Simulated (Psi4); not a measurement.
# ROHF/cc-pVDZ (Cholesky decomposition) run of CH3O2 (SMILES [O]CO)

Aim: the electrostatic solvation energy at fixed shape (ddPCM, acetone) of CH3O2 at ROHF/cc-pVDZ (Cholesky decomposition), from 2 runs. 

The results are computed with Psi4 1.11.

7 further runs of the same task are left out: 1 that didn't finish, 6 set aside as unsound or not needed.

## 1. The system as given

CH3O2: 6 atoms, total charge 0, spin state doublet. SMILES: `[O]CO`. Geometry: relaxed at GFN2-xTB. This is one conformer, not always the lowest.

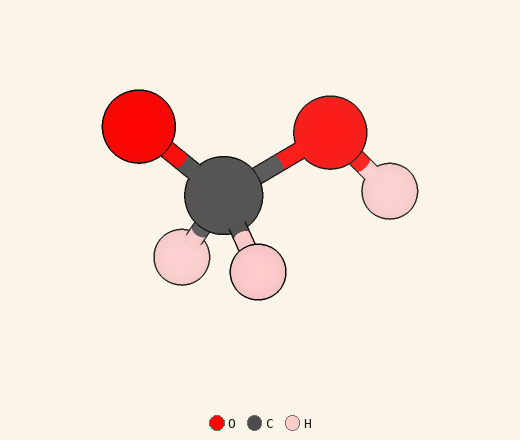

The structure, seen from a chosen angle (oxygen red, carbon dark grey, hydrogen pink).

## 2. A single-point energy at ROHF/cc-pVDZ (Cholesky decomposition)

Contents of job.json:

```json
{
 "schema_name": "qcschema_input",
 "schema_version": 1,
 "molecule": {
  "schema_name": "qcschema_molecule",
  "schema_version": 2,
  "symbols": ["O", "C", "O", "H", "H", "H"],
  "geometry": [-0.36658797, -2.85418565, 0.79498888, 0.12124483, -0.66115848, -0.06047124, -1.08634686, 1.37778042, 1.12631456, -0.27680708, -0.54601747, -2.16543717, 2.23295708, -0.28311877, -0.06203971, -0.6244789, 2.96669994, 0.36662577],
  "molecular_charge": 0,
  "molecular_multiplicity": 2,
  "fix_symmetry": "c1",
  "fix_com": true,
  "fix_orientation": true
 },
 "driver": "energy",
 "model": {
  "method": "hf",
  "basis": "cc-pVDZ"
 },
 "keywords": {
  "reference": "rohf",
  "scf_type": "cd"
 }
}
```

On the command line:

```console
psi4 --qcschema job.json -n 1 --memory 1600MB
```

stdout:

```text
Psi4 1.11 release

   => Loading Basis Set <=

    Name: CC-PVDZ
    Role: ORBITAL
    Keyword: BASIS

         ---------------------------------------------------------
                                   SCF
                             ROHF Reference
                        1 Threads,   1525 MiB Core
         ---------------------------------------------------------

  ==> Geometry <==

    Molecular point group: c1
    Full point group: C1

    Geometry (in Bohr), charge = 0, multiplicity = 2:

       Center              X                  Y                   Z               Mass
    ------------   -----------------  -----------------  -----------------  -----------------
         O           -0.366587970000    -2.854185650000     0.794988880000    15.994914619570
         C            0.121244830000    -0.661158480000    -0.060471240000    12.000000000000
         O           -1.086346860000     1.377780420000     1.126314560000    15.994914619570
         H           -0.276807080000    -0.546017470000    -2.165437170000     1.007825032230
         H            2.232957080000    -0.283118770000    -0.062039710000     1.007825032230
         H           -0.624478900000     2.966699940000     0.366625770000     1.007825032230

  Running in c1 symmetry.

  Rotational constants: A =      0.98834  B =      0.33132  C =      0.25979 [cm^-1]
  Rotational constants: A =  29629.64975  B =   9932.78712  C =   7788.17247 [MHz]
  Nuclear repulsion =   75.039383997211900

  Charge       = 0
  Multiplicity = 2
  Electrons    = 25
  Nalpha       = 13
  Nbeta        = 12

  ==> Algorithm <==

  SCF Algorithm Type is CD.
  DIIS enabled.
  MOM disabled.
  Fractional occupation disabled.
  Guess Type is SAD.
  Energy threshold   = 1.00e-06
  Density threshold  = 1.00e-06
  Integral threshold = 1.00e-12

  ==> Primary Basis <==

  Basis Set: CC-PVDZ
    Blend: CC-PVDZ
    Number of shells: 27
    Number of basis functions: 57
    Number of Cartesian functions: 60
    Spherical Harmonics?: true
    Max angular momentum: 2

  ==> Integral Setup <==

  ==> CDJK: Cholesky-decomposed J/K Matrices <==

    J tasked:                     Yes
    K tasked:                     Yes
    wK tasked:                     No
    Integrals threads:              1
    Memory [MiB]:                1144
    Algorithm:                   Core
    Integral Cache:              NONE
    Schwarz Cutoff:             1E-12
    Cholesky tolerance:      1.00E-04
    No. Cholesky vectors:         276

  Minimum eigenvalue in the overlap matrix is 1.2080328333E-02.
  Reciprocal condition number of the overlap matrix is 2.6191277005E-03.
    Using symmetric orthogonalization.

  ==> Pre-Iterations <==

  SCF Guess: Superposition of Atomic Densities via on-the-fly atomic UHF (no occupation information).

   -------------------------
    Irrep   Nso     Nmo
   -------------------------
     A         57      57
   -------------------------
    Total      57      57
   -------------------------

  ==> Iterations <==

                        Total Energy        Delta E     RMS |[F,P]|

   @ROHF iter SAD:  -188.50460311192867   -1.88505e+02   0.00000e+00
   @ROHF iter   1:  -189.09473882495527   -5.90136e-01   6.78855e-03 DIIS
   @ROHF iter   2:  -189.17305954519711   -7.83207e-02   6.39856e-03 DIIS
   @ROHF iter   3:  -189.25834897110914   -8.52894e-02   1.22812e-03 DIIS
   @ROHF iter   4:  -189.27365492619222   -1.53060e-02   1.11258e-03 DIIS
   @ROHF iter   5:  -189.28064347953861   -6.98855e-03   4.37440e-04 DIIS
   @ROHF iter   6:  -189.28150253117073   -8.59052e-04   1.09163e-04 DIIS
   @ROHF iter   7:  -189.28154516763746   -4.26365e-05   2.07236e-05 DIIS
   @ROHF iter   8:  -189.28154678019072   -1.61255e-06   9.42253e-06 DIIS
   @ROHF iter   9:  -189.28154751410730   -7.33917e-07   3.96482e-06 DIIS
   @ROHF iter  10:  -189.28154764792711   -1.33820e-07   5.05994e-07 DIIS
  Energy and wave function converged.

  ==> Post-Iterations <==

    Orbital Energies [Eh]
    ---------------------

    Doubly Occupied:

       1A    -20.618545     2A    -20.559535     3A    -11.349645
       4A     -1.431282     5A     -1.340768     6A     -0.880438
       7A     -0.739835     8A     -0.663842     9A     -0.656118
      10A     -0.563536    11A     -0.488767    12A     -0.466422

    Singly Occupied:

      13A     -0.224968

    Virtual:

      14A      0.172233    15A      0.226385    16A      0.253105
      17A      0.379447    18A      0.414687    19A      0.689090
      20A      0.690548    21A      0.749206    22A      0.795411
      23A      0.857533    24A      0.871894    25A      1.023923
      26A      1.110830    27A      1.156724    28A      1.164448
      29A      1.255425    30A      1.296418    31A      1.326546
      32A      1.336460    33A      1.467760    34A      1.595831
      35A      1.730536    36A      1.780584    37A      1.912689
      38A      1.915943    39A      1.954183    40A      1.981985
      41A      1.999020    42A      2.171673    43A      2.272680
      44A      2.371488    45A      2.483799    46A      2.607549
      47A      2.658914    48A      2.978212    49A      2.998100
      50A      3.184678    51A      3.250864    52A      3.391734
      53A      3.519974    54A      3.560498    55A      3.614938
      56A      3.725680    57A      4.107395

    Final Occupation by Irrep:
              A
    DOCC [    12 ]
    SOCC [     1 ]
    NA   [    13 ]
    NB   [    12 ]

  @ROHF Final Energy:  -189.28154764792711

   => Energetics <=

    Nuclear Repulsion Energy =             75.0393839972118997
    One-Electron Energy =                -408.5360349537951379
    Two-Electron Energy =                 144.2151033086561540
    Total Energy =                       -189.2815476479271126

Computation Completed

Properties will be evaluated at   0.000000,   0.000000,   0.000000 [a0]

Properties computed using the SCF density matrix

 Multipole Moments:

 ------------------------------------------------------------------------------------
     Multipole            Electronic (a.u.)      Nuclear  (a.u.)        Total (a.u.)
 ------------------------------------------------------------------------------------

 L = 1.  Multiply by 2.5417464519 to convert [e a0] to [Debye]
 Dipole X            :         10.1454518           -9.5643386            0.5811133
 Dipole Y            :         14.3022909          -13.6406290            0.6616619
 Dipole Z            :        -13.9264462           13.1467490           -0.7796972
 Magnitude           :                                                    1.1761874

 ------------------------------------------------------------------------------------

	total time  =          1 seconds =       0.02 minutes

    Psi4 run time: 0:00:01.09
```

The result, in JSON:

```text
{
 "driver": "energy",
 "model": {
  "method": "hf",
  "basis": "cc-pVDZ"
 },
 "success": true,
 "return_result": -189.2815476479271,
 "properties": {
  "calcinfo_nbasis": 57,
  "calcinfo_nmo": 57,
  "calcinfo_nalpha": 13,
  "calcinfo_nbeta": 12,
  "calcinfo_natom": 6,
  "nuclear_repulsion_energy": 75.0393839972119,
  "return_energy": -189.2815476479271,
  "scf_one_electron_energy": -408.53603495379514,
  "scf_two_electron_energy": 144.21510330865615,
  "scf_dipole_moment": [0.5811132869074829, 0.6616618521344328, -0.779697206118799],
  "scf_total_energy": -189.2815476479271,
  "scf_iterations": 10
 }
}
```

Run time: 2.3 s. Hardware: 1 thread of AMD EPYC 7B13 (Zen 3), shared host; peak memory 0.19 GiB.

## 3. The energy at ROHF/cc-pVDZ (Cholesky decomposition, ddPCM acetone)

Contents of run.py:

```python
import psi4

psi4.set_memory(1600000000)
psi4.set_num_threads(1)
psi4.core.set_output_file('psi4.out', False)

m = psi4.geometry("""
0 2
O     -0.36658797    -2.85418565     0.79498888
C      0.12124483    -0.66115848    -0.06047124
O     -1.08634686     1.37778042     1.12631456
H     -0.27680708    -0.54601747    -2.16543717
H      2.23295708    -0.28311877    -0.06203971
H     -0.62447890     2.96669994     0.36662577
units bohr
symmetry c1
no_reorient
no_com
""")

psi4.set_options({
    'basis': 'cc-pVDZ',
    'reference': 'rohf',
    'scf_type': 'cd',
    'ddx': True,
    'ddx_model': 'pcm',
    'ddx_solvent': 'acetone',
    'ddx_radii_set': 'bondi',
})

energy_value = psi4.energy("scf")
print('E =', round(energy_value, 9))
```

On the command line:

```console
python run.py
```

psi4.out:

```text
[...]
  Running in c1 symmetry.
[...]
  Nuclear repulsion =   75.039383997211900
[...]
  Multiplicity = 2
[...]
  Nalpha       = 13
  Nbeta        = 12
[...]
    Number of basis functions: 57
[...]
   @ROHF iter   1:  -189.13328032599574   -6.28395e-01   6.26058e-03 DIIS
[...]
   @ROHF iter  10:  -189.29099309620182   -2.69648e-08   9.68310e-07 DIIS
[...]
    Orbital Energies [Eh]
    ---------------------
    Doubly Occupied:
       1A    -20.619633     2A    -20.555285     3A    -11.340288
       4A     -1.429634     5A     -1.337606     6A     -0.874438
       7A     -0.734925     8A     -0.664129     9A     -0.649466
      10A     -0.564037    11A     -0.488113    12A     -0.463226
    Singly Occupied:
      13A     -0.223865
[...]
  @ROHF Final Energy:  -189.29099309620182
   => Energetics <=
    Nuclear Repulsion Energy =             75.0393839972118997
    One-Electron Energy =                -408.6640555064584532
    Two-Electron Energy =                 144.3444492980146663
    DD Solvation Energy =                 -0.0107708849698952
    Total Energy =                       -189.2909930962018166
[...]
 Multipole Moments:
 ------------------------------------------------------------------------------------
     Multipole            Electronic (a.u.)      Nuclear  (a.u.)        Total (a.u.)
 ------------------------------------------------------------------------------------
 L = 1.  Multiply by 2.5417464519 to convert [e a0] to [Debye]
 Dipole X            :         10.2515860           -9.5643386            0.6872474
 Dipole Y            :         14.4174657          -13.6406290            0.7768367
 Dipole Z            :        -14.0681433           13.1467490           -0.9213943
 Magnitude           :                                                    1.3873542
[...]
```

Standard output:

```text
E = -189.290993096
```

Wall time 7.5 s (1 thread of AMD EPYC 7B13 (Zen 3), shared host); peak memory 0.21 GiB.

## 4. Outcome

At ROHF/cc-pVDZ (Cholesky decomposition):

```
                                        quantity          value
                         gas phase: total energy  -189.28155 Eh
                        gas phase: dipole moment         2.99 D
                    ddPCM, acetone: total energy  -189.29099 Eh
                   ddPCM, acetone: dipole moment         3.53 D
      ddPCM, acetone: solvent term in the energy   -28.3 kJ/mol
energy change from gas to solvent at fixed shape      -0.257 eV
```

What this shows: The solvent model (ddPCM, acetone) lowers the energy by 0.26 eV (−5.9 kcal/mol) at the same shape. It holds the electrostatic part alone, without cavity or dispersion terms.
